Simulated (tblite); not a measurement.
## Run report: C5H6N2Si, molecular dynamics

System: C5H6N2Si, SMILES N#C[SiH2]n1cccc1.
Method: GFN2-xTB Langevin dynamics, gas phase (tblite 0.8.0).

It belongs to a series of runs on one base structure; here: constitutional isomer.

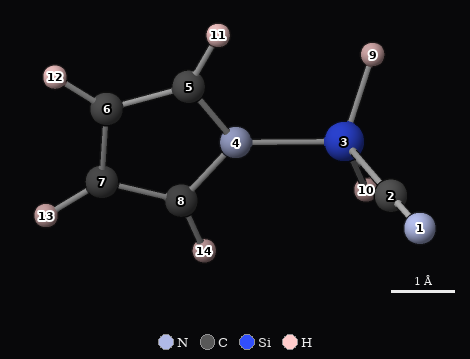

*The structure as given in the input (ball-and-stick view, seen at a tilt; atoms are numbered from 1 in the order of the input).*

The input
```
{"job": {"kind": "md", "xc": "GFN2-xTB", "basis": "xTB", "temperature": 300, "steps": 2000, "every": 50}, "charge": 0, "multiplicity": 1}
N     -2.863075     2.480126     0.468338
C     -2.469520     1.423059     0.270171
Si    -1.838408    -0.312175    -0.043959
N     -0.096442    -0.267024    -0.050764
C      0.719827    -0.310246     1.053628
C      2.017024    -0.209945     0.661974
C      2.015045    -0.095557    -0.750550
C      0.716905    -0.131716    -1.149840
H     -2.270917    -1.145814     1.074356
H     -2.283506    -0.720345    -1.372504
H      0.299573    -0.413371     2.034805
H      2.880691    -0.220234     1.297262
H      2.877198    -0.002449    -1.381169
H      0.294927    -0.074781    -2.133916
```

The first line tells a small driver script what to run in tblite; the rest is the geometry in Å.

Machine: 1 CPU thread, shared host.

Run as:
```bash
OMP_NUM_THREADS=1 python <driver script> task.json out
```

What the program printed
```
t/fs     T/K      E/eV
    0.0   232.4   -579.64781
   25.0   167.0   -579.28905
   50.0   182.6   -579.29665
   75.0   225.9   -579.35937
  100.0   253.2   -579.18079
  125.0   222.4   -579.03647
  150.0   278.0   -579.22199
  175.0   407.0   -579.27644
  200.0   385.4   -579.23257
  225.0   366.5   -579.16541
  250.0   333.3   -578.97906
  275.0   469.2   -579.21761
  300.0   353.8   -579.08656
  325.0   209.8   -578.96520
  350.0   357.7   -579.01480
  375.0   456.7   -578.94057
  400.0   563.4   -579.28624
  425.0   250.0   -579.14044
  450.0   364.0   -579.17626
  475.0   367.8   -579.28383
  500.0   215.3   -579.12099
  525.0   343.6   -579.08349
  550.0   438.9   -579.22907
  575.0   305.1   -579.04554
  600.0   244.2   -579.04675
  625.0   385.1   -579.23609
  650.0   525.3   -579.13031
  675.0   516.8   -579.07771
  700.0   395.1   -578.95852
  725.0   399.4   -579.19948
  750.0   341.4   -579.07457
  775.0   314.1   -579.12784
  800.0   228.6   -579.00952
  825.0   326.6   -579.16434
  850.0   311.3   -579.16873
  875.0   430.7   -579.12762
  900.0   325.9   -579.08379
  925.0   250.5   -579.04074
  950.0   290.1   -578.78202
  975.0   379.6   -579.07597
 1000.0   385.0   -579.01067
```

Trajectory as extended XYZ (Å, eV, eV/Å), 15 of the 41 frames kept, from step=0 to step=40
```
14
Properties=species:S:1:pos:R:3:forces:R:3 step=0 time_fs=0.0 energy=-579.64781 temperature=232.4
N    -2.8631    2.4801    0.4683    0.0007   0.0011  -0.0036
C    -2.4695    1.4231    0.2702   -0.0016   0.0031   0.0043
Si   -1.8384   -0.3122   -0.0440   -0.0012  -0.0024   0.0014
N    -0.0964   -0.2670   -0.0508   -0.0023   0.0001  -0.0019
C     0.7198   -0.3102    1.0536   -0.0004  -0.0078  -0.0024
C     2.0170   -0.2099    0.6620   -0.0013  -0.0036   0.0021
C     2.0150   -0.0956   -0.7506    0.0017  -0.0005   0.0005
C     0.7169   -0.1317   -1.1498    0.0010  -0.0023  -0.0004
H    -2.2709   -1.1458    1.0744    0.0006  -0.0024  -0.0029
H    -2.2835   -0.7203   -1.3725    0.0038   0.0019   0.0024
H     0.2996   -0.4134    2.0348    0.0018   0.0057  -0.0002
H     2.8807   -0.2202    1.2973    0.0003   0.0038   0.0007
H     2.8772   -0.0024   -1.3812   -0.0009   0.0013  -0.0008
H     0.2949   -0.0748   -2.1339   -0.0020   0.0021   0.0008
14
Properties=species:S:1:pos:R:3:forces:R:3 step=3 time_fs=75.0 energy=-579.35937 temperature=225.9
N    -3.0761    2.4466    0.3166   -0.5052   1.1630   0.1367
C    -2.4520    1.5030    0.2065    0.3829  -0.7675   0.1899
Si   -1.8075   -0.2259   -0.0559    0.8219   1.0504  -0.7164
N    -0.0448   -0.2175   -0.0753   -1.9231  -0.2333   0.5734
C     0.6668   -0.4505    1.0668    0.5904  -0.1413   0.3328
C     1.9861   -0.4134    0.7627    0.4002   0.0948  -0.9979
C     2.1020   -0.1452   -0.6375   -0.5018  -0.1025  -0.0520
C     0.8174   -0.0460   -1.0949    0.6050   0.3107  -1.1915
H    -2.2552   -1.0029    1.0288   -0.2974  -0.7521   0.8263
H    -2.4266   -0.3422   -1.3517    0.0643  -0.5404  -0.5408
H     0.2538   -0.6571    2.0424   -0.2596   0.1362  -0.3731
H     2.7880   -0.5973    1.4234    0.5160  -0.0150   0.4209
H     2.9481   -0.0627   -1.3063    0.0143  -0.0462   0.5972
H     0.4790    0.1590   -2.1194    0.0920  -0.1567   0.7946
14
Properties=species:S:1:pos:R:3:forces:R:3 step=6 time_fs=150.0 energy=-579.22199 temperature=278.0
N    -2.8707    2.6823    0.1569   -0.1724  -0.0432  -0.0806
C    -2.5533    1.5904    0.0201    0.7381  -0.3396   0.1592
Si   -1.8119   -0.1583   -0.0978   -0.0946   0.6320  -1.5872
N    -0.0814   -0.3160    0.0156   -0.2642  -0.1049   0.7599
C     0.6526   -0.6260    1.1495    0.3889   0.4336  -0.6859
C     1.9833   -0.5399    0.8649   -1.5573   0.2101  -2.4135
C     2.0709   -0.1739   -0.5387   -0.6145  -0.0274   0.7107
C     0.7887   -0.0969   -1.0281    0.6374   1.0699   0.6262
H    -2.5549   -0.9261    0.8130   -0.4120  -0.6879   1.0789
H    -2.1106   -0.6134   -1.4805    0.0802   0.2014   0.2355
H     0.2095   -0.7445    2.1083   -0.3893  -0.2775   0.1478
H     2.7645   -0.9200    1.4177    1.2992  -0.1352   1.0975
H     2.9859    0.1140   -1.0191   -0.0639  -0.3290  -0.2205
H     0.3759    0.3794   -1.9160    0.4243  -0.6023   0.1721
14
Properties=species:S:1:pos:R:3:forces:R:3 step=9 time_fs=225.0 energy=-579.16541 temperature=366.5
N    -2.6772    2.7943   -0.0016   -0.4158   1.3763   0.0204
C    -2.3525    1.7076   -0.0210    0.5087  -1.1886  -0.1571
Si   -1.8570   -0.0924   -0.0367    0.2181  -0.1151  -1.7254
N    -0.1226   -0.3021    0.0111   -1.0813   0.7636  -0.2353
C     0.5177   -0.8855    1.0378    1.8105   0.1653  -0.4507
C     1.8642   -0.8358    0.8107   -1.1528  -0.4343  -0.7399
C     2.0330   -0.2180   -0.4644    2.5518  -0.6214   1.5722
C     0.8273    0.1056   -0.8820   -2.0021   2.4417  -2.2898
H    -2.5140   -0.5591    1.1427   -0.1478  -0.4694   0.5094
H    -2.1599   -0.6901   -1.4071   -0.1083   0.3858   0.8521
H    -0.0022   -1.2076    1.8643   -0.8563  -0.7422   1.3880
H     2.5571   -1.4100    1.3357    1.0322  -0.2156   0.7540
H     3.0327   -0.0336   -0.8347   -0.4942   0.0688  -0.3573
H     0.5624    0.8473   -1.6955    0.1374  -1.4149   0.8595
14
Properties=species:S:1:pos:R:3:forces:R:3 step=11 time_fs=275.0 energy=-579.21761 temperature=469.2
N    -2.5788    2.8175   -0.1932    0.5451  -1.9778   0.2292
C    -2.2878    1.6979   -0.0861   -0.3830   1.3646  -0.3851
Si   -1.8885   -0.1521    0.0303   -0.5024   0.0045   1.1947
N    -0.1648   -0.3725    0.1266    0.1963   1.5460  -0.6660
C     0.6015   -1.0946    0.9653    0.2449  -0.4522   0.0798
C     1.8997   -0.9021    0.6363    1.5921  -0.7624   0.1790
C     2.0073    0.0197   -0.4357   -1.5410   0.3563   0.6012
C     0.6919    0.3393   -0.7127    0.1042   0.9662   0.1307
H    -2.6255   -0.5658    1.3108    0.6019   0.2368  -0.8305
H    -2.1204   -1.0044   -1.1075   -0.5817  -0.0104  -0.4865
H     0.1404   -1.6947    1.7178    0.0352  -0.2147   0.1039
H     2.7603   -1.4310    1.0504   -0.4577   0.3136   0.0374
H     2.9123    0.5026   -0.7659   -0.3054  -0.3114  -0.2428
H     0.2689    1.2112   -1.2495    0.4516  -1.0592   0.0551
14
Properties=species:S:1:pos:R:3:forces:R:3 step=14 time_fs=350.0 energy=-579.01480 temperature=357.7
N    -2.3914    2.6978   -0.4264   -0.0874   0.0620  -0.1325
C    -2.2194    1.5687   -0.3440   -0.0663   0.5340   0.3939
Si   -1.8709   -0.2342   -0.0985   -1.6805  -0.3021   0.1866
N    -0.2160   -0.1765    0.3541    1.0765   0.9777  -1.1821
C     0.4962   -1.1926    0.9078    1.0067   0.2914   0.5360
C     1.8503   -0.9733    0.7192   -1.2093  -1.3088  -1.1854
C     1.9561    0.0809   -0.2158   -1.2425   2.2704   0.3008
C     0.6800    0.6847   -0.3655    1.2693  -3.1593   1.5688
H    -2.6810   -0.8014    1.0780    0.6358   0.3483  -0.9081
H    -2.3023   -0.6391   -1.4797    0.3720  -0.3723   0.5533
H     0.0114   -1.9196    1.5422    0.0624   0.1331  -0.1867
H     2.5650   -1.7750    0.8641    0.1173   0.6325   0.3493
H     2.9024    0.5406   -0.5106   -0.5776  -0.3205  -0.0993
H     0.2461    1.4994   -0.8900    0.3234   0.2136  -0.1946
14
Properties=species:S:1:pos:R:3:forces:R:3 step=17 time_fs=425.0 energy=-579.14044 temperature=250.0
N    -2.4818    2.6968   -0.7531   -0.4400   1.8844  -0.3311
C    -2.1742    1.6676   -0.3973    0.2216  -1.4905   0.2036
Si   -1.8172   -0.1456   -0.2766   -2.1816  -0.6695  -0.9608
N    -0.1842   -0.2523    0.1225    1.6317  -0.7998   1.0959
C     0.3558   -1.2994    0.8883   -0.3868   0.0914  -0.7067
C     1.6887   -1.0428    1.0598    0.2514  -1.8508   0.1219
C     1.9742    0.0964    0.3443    1.4034   2.9979  -0.8367
C     0.8370    0.6310   -0.1629   -0.6347  -1.1801   0.1884
H    -2.6454   -0.7984    0.8167    0.4757   0.3859  -0.7325
H    -2.0899   -0.5861   -1.7685    0.2113   0.1892   1.3105
H    -0.2897   -2.1766    1.0613    0.7163   0.8311   0.2455
H     2.5066   -1.6458    1.4535   -0.7815   0.0288   0.2227
H     2.9118    0.6677    0.2088   -0.4602  -0.8688   0.4120
H     0.6445    1.4830   -0.7574   -0.0266   0.4509  -0.2325
14
Properties=species:S:1:pos:R:3:forces:R:3 step=20 time_fs=500.0 energy=-579.12099 temperature=215.3
N    -2.5065    2.7932   -0.6085    0.2679  -0.0125  -0.2300
C    -2.0940    1.7240   -0.6526   -0.4168   0.1801   0.0774
Si   -1.8238   -0.0851   -0.3623   -0.5562  -1.4905   0.5355
N    -0.1641   -0.2623    0.1386    0.2474   1.5439  -0.2297
C     0.2727   -1.3406    0.8354    0.3863  -0.5324   0.1117
C     1.6223   -1.1905    1.0740   -0.2463  -1.0800   0.0064
C     2.0173    0.0219    0.4790    0.2674   1.5506  -0.3366
C     0.8990    0.6462   -0.0788    0.4186  -3.4094   1.8335
H    -2.8487   -0.3768    0.7976    0.8861   0.2678  -0.9441
H    -1.8810   -1.2035   -1.3897   -0.3224   0.8949   0.2794
H    -0.4582   -2.1453    1.0443    0.9113   0.6973  -0.0149
H     2.2791   -1.9388    1.5553   -0.5865   0.8022  -0.3599
H     3.0581    0.4300    0.5147   -1.2702  -0.4165  -0.1251
H     0.6981    1.5696   -0.5066    0.0133   1.0046  -0.6037
14
Properties=species:S:1:pos:R:3:forces:R:3 step=23 time_fs=575.0 energy=-579.04554 temperature=305.1
N    -2.4266    2.8003   -0.8789    0.1076  -0.3265   0.2332
C    -2.1799    1.7234   -0.5675   -0.0858  -0.1037  -0.1747
Si   -1.8385   -0.1169   -0.3256    0.0385  -0.3824  -0.2162
N    -0.2132   -0.1249    0.4464   -0.0321  -0.2521  -1.6990
C     0.3402   -1.2206    1.0986   -3.1850   0.6854   0.4415
C     1.6565   -1.1677    1.0143    1.9243  -2.3647   1.9415
C     2.0173   -0.0941    0.2505    1.5964   2.3655  -1.7392
C     0.8734    0.5254   -0.1811   -0.2473  -1.5325   1.5965
H    -3.0059   -0.7998    0.4508    1.2009   0.6287  -0.4966
H    -1.7432   -0.6637   -1.7842   -0.0687   0.3450   1.1693
H    -0.3654   -1.8119    1.6706    0.4725  -0.1273  -0.1558
H     2.3009   -1.8928    1.5293   -0.1543   0.5434  -0.4430
H     3.0655    0.2616    0.0537   -1.3621  -0.5530   0.0714
H     0.7293    1.2663   -0.8958   -0.2049   1.0743  -0.5290
14
Properties=species:S:1:pos:R:3:forces:R:3 step=26 time_fs=650.0 energy=-579.13031 temperature=525.3
N    -2.4558    2.7187   -1.0435    0.0425  -0.6361   0.2518
C    -2.2604    1.6375   -0.7025    0.0296   1.0285  -0.3386
Si   -1.8723   -0.1127   -0.2619    0.0593  -1.4777   0.7793
N    -0.1437   -0.3009    0.1502   -0.5005   0.3519   0.5361
C     0.2520   -1.0819    1.2323    2.2620  -0.2651  -0.1725
C     1.6504   -0.9458    1.2856   -0.6598  -0.3157   1.2704
C     2.0989    0.0304    0.3685   -1.2870  -0.9748   0.0931
C     0.9844    0.3722   -0.3104   -1.1160   0.2461  -0.2690
H    -2.5857   -0.5239    1.0689    0.5194   0.4514  -1.1835
H    -2.3196   -0.9602   -1.4525    0.3953   0.5208   0.7064
H    -0.3843   -1.7580    1.8605    0.6699   1.0227  -1.1372
H     2.3669   -1.3416    2.0009   -0.6377  -0.2877  -0.0525
H     3.0862    0.3378    0.1649    0.5385   0.2094   0.0557
H     0.8979    1.1616   -1.0161   -0.3155   0.1260  -0.5395
14
Properties=species:S:1:pos:R:3:forces:R:3 step=29 time_fs=725.0 energy=-579.19948 temperature=399.4
N    -2.2397    2.6661   -1.3117    0.1751  -0.4580   0.3366
C    -2.0603    1.6391   -0.8274   -0.2945   0.1830  -0.2404
Si   -1.8941   -0.1355   -0.2323   -0.2860  -0.5882   0.8506
N    -0.2340   -0.3707    0.2395    0.8710   0.1458   0.6713
C     0.2588   -0.9425    1.4180   -1.0749  -0.8722  -0.1614
C     1.5771   -0.7681    1.4579    2.9873   1.0807   0.4488
C     2.0093    0.0422    0.3294   -2.5911  -1.0995   0.8090
C     0.8576    0.2276   -0.3975    0.5427  -0.7659   1.9085
H    -2.7625   -0.4984    1.0014    0.6580   0.4637  -1.0710
H    -2.0115   -1.0275   -1.3899   -0.3260   0.1080  -0.0789
H    -0.2744   -1.6160    2.1197   -0.0743   0.9478  -0.9503
H     2.3071   -0.9956    2.2723   -1.0299  -0.1075  -0.8178
H     2.9845    0.4035    0.2159    0.7201   0.2787  -0.4463
H     0.7109    0.8027   -1.2457   -0.2774   0.6836  -1.2588
14
Properties=species:S:1:pos:R:3:forces:R:3 step=31 time_fs=775.0 energy=-579.12784 temperature=314.1
N    -2.2975    2.7009   -1.2572    0.2515  -1.1712   0.3078
C    -2.1108    1.6114   -0.9249   -0.2460   0.0431   0.0354
Si   -1.8724   -0.2031   -0.2885    1.4287   1.2764  -1.4441
N    -0.2221   -0.1670    0.3220   -0.8555   0.1215   0.3932
C     0.2250   -0.7884    1.4412    1.3861  -2.0299   0.5128
C     1.6071   -0.9440    1.4166   -0.4540   1.7837   0.3025
C     2.0166   -0.0814    0.3334    1.2021  -0.7359   0.5515
C     0.8782    0.2835   -0.2895    1.0785   2.1226  -2.3679
H    -2.5870   -0.4226    0.8893   -1.0747  -0.2668   1.1043
H    -1.8543   -1.1481   -1.4174   -0.2554   0.1781   0.1179
H    -0.4252   -1.3659    2.0640   -0.3422   0.0929   0.1474
H     2.2478   -1.2995    2.2381   -0.5976   0.0684  -0.8019
H     3.0452    0.2178    0.0242   -1.1496  -0.5180   0.4175
H     0.8586    1.0207   -1.1298   -0.3718  -0.9651   0.7236
14
Properties=species:S:1:pos:R:3:forces:R:3 step=34 time_fs=850.0 energy=-579.16873 temperature=311.3
N    -2.2326    2.7309   -1.2461    0.0859  -0.8172   0.4127
C    -2.0863    1.6588   -0.8482   -0.1468   1.8244  -0.9033
Si   -1.8440   -0.0878   -0.3749    0.4085  -1.0354  -0.3483
N    -0.2344   -0.1970    0.2809    0.9506   0.0260  -1.3569
C     0.1572   -1.0686    1.2142   -0.3354  -1.1355   1.9679
C     1.4953   -1.0028    1.4689   -1.0411  -0.3027   0.7602
C     2.0283   -0.0812    0.5654   -2.4068  -0.1800  -0.5808
C     0.9489    0.3128   -0.2169    0.8195   0.3361   1.1007
H    -2.6777   -0.2303    0.8049   -0.2776  -0.3079   0.0226
H    -1.8548   -0.9313   -1.6282   -0.2605   0.3733   0.6547
H    -0.5272   -1.6774    1.7907   -0.1655   0.2104  -0.2758
H     1.8258   -1.4727    2.3745    0.8369  -0.1199  -0.3153
H     3.0033    0.2446    0.5857    1.5956   0.5782  -0.4468
H     0.9350    1.0632   -0.9513   -0.0633   0.5500  -0.6916
14
Properties=species:S:1:pos:R:3:forces:R:3 step=37 time_fs=925.0 energy=-579.04074 temperature=250.5
N    -2.3097    2.7578   -1.2027   -0.0356   0.4275  -0.1304
C    -2.0525    1.6925   -0.8837    0.0234   0.3754  -0.2441
Si   -1.7988   -0.0378   -0.3661    0.3023  -1.9194   0.0168
N    -0.2021   -0.2473    0.3344   -2.5677  -0.3184  -0.0544
C     0.1832   -1.3153    1.0852    1.3459   0.7697   0.1066
C     1.5575   -1.1387    1.2390   -0.3671  -2.3032   1.6155
C     1.9941   -0.0059    0.5591   -1.7796  -0.1471   0.1656
C     0.8435    0.5246    0.0814    0.8472  -0.0090  -0.3508
H    -2.8038   -0.3621    0.6076   -0.4033   0.1415   0.6480
H    -1.9915   -1.1559   -1.3459    0.2231   0.6712  -0.0812
H    -0.5974   -1.9432    1.4944    0.7230  -0.0884  -0.1211
H     2.1385   -1.7980    1.8932   -0.0577   0.3187  -0.5650
H     2.8680    0.5032    0.3777    1.9087   0.2413   0.2260
H     0.6975    1.3927   -0.4402   -0.1627   1.8400  -1.2315
14
Properties=species:S:1:pos:R:3:forces:R:3 step=40 time_fs=1000.0 energy=-579.01067 temperature=385.0
N    -1.9462    2.9410   -0.9849   -0.3537  -0.9684   0.2484
C    -2.0667    1.8193   -0.7439    0.6905  -0.5222   0.1878
Si   -1.8372   -0.1497   -0.4767   -0.8298   2.9526   1.6822
N    -0.3144   -0.2564    0.3344    0.4489  -0.2303   0.1362
C     0.2565   -1.4542    0.6926   -0.9445  -0.3878  -0.0978
C     1.5437   -1.2829    1.0011    1.3469  -1.6253   0.4397
C     1.8656    0.0309    0.7548   -1.4896   1.6642   0.0682
C     0.6956    0.6753    0.4229    0.4165  -0.2548   0.0814
H    -2.8519   -0.4915    0.5339    0.0917  -0.2250  -0.3584
H    -1.8355   -0.3780   -1.8451    0.0189  -0.9613  -1.7148
H    -0.2500   -2.3843    0.7277   -0.6826  -0.2518  -0.0802
H     2.2012   -2.0387    1.4146   -0.0979   0.1409  -0.3389
H     2.7745    0.5028    0.8912    1.4016   0.6645   0.2583
H     0.4800    1.7237    0.4238   -0.0171   0.0047  -0.5122
```

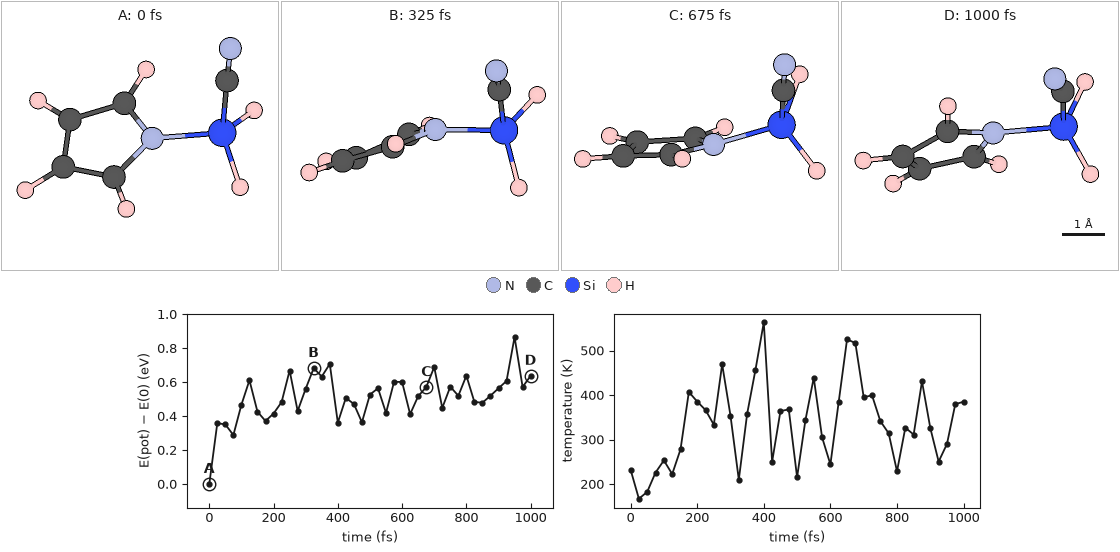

*Frames of the molecular dynamics (ball-and-stick, seen at a tilt) above the curves, on which the letters mark them.*

The trajectory kept here has 41 frames over 1000 fs. The temperature starts at 232 K, ranges from 167 to 563 K and averages 350 K over the second half. The potential energy ends 0.637 eV above its first value. After an unweighted best fit of the last frame on the first, the root-mean-square displacement is 1.12 Å, and N1 has moved furthest (2.08 Å).

Results in brief

| quantity | value |
| --- | --- |
| outcome | finished |
| mean temperature over the second half | 350 K |
| trajectory | 41 frames kept, 1000 fs |
| wall time | 45 s |
| peak memory | 0.19 GiB |
